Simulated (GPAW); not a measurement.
# Where the electrons go in NaCl

NaCl in the cubic space group Fm3̄m, a = 5.682 Å. The map shows the electron density less that of free, spherical, neutral atoms set at the same places, in a plane through a Cl atom and its nearest Na neighbour. It comes from a PBE density from GPAW (a 450 eV cutoff and 6 × 6 × 6 k-points). The cell and the atoms were relaxed with PBE first. Red marks more electrons than in the free atoms, blue fewer; grey discs hide the 0.65 Å about each nucleus in or near the plane.

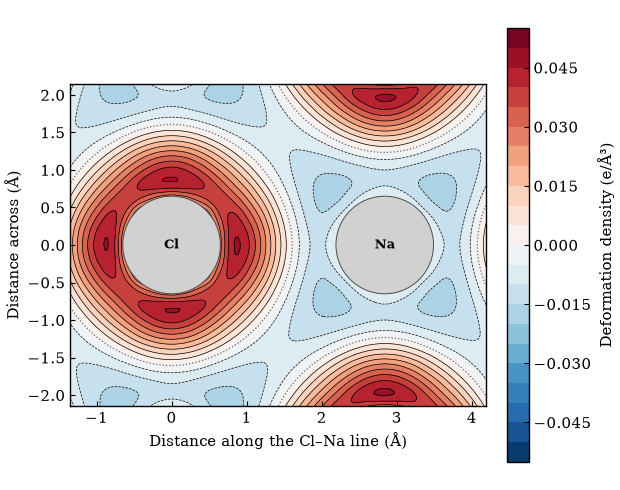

Cl and Na are 2.84 Å apart. Along the line between them the deformation density peaks 0.88 Å from Cl, at 0.050 e/Å³; halfway it is 0.013 e/Å³. In this plane Cl sits in a shell of extra electrons and Na in one of missing electrons. With so little density gathered halfway the bonding is mostly ionic. Summed over the region nearest to each atom, the charges are Cl −0.26 e and Na +0.26 e (positive: electrons lost). Charges counted in this way are much smaller than oxidation numbers.

Unless a measurement is named, the values are calculated.

The run (GPAW, SCF and density, PBE, NaCl, 2 atoms, k-mesh 6×6×6, cutoff 450 eV) took 6.2 s on 4 MPI ranks of Arm Neoverse N1, shared host.
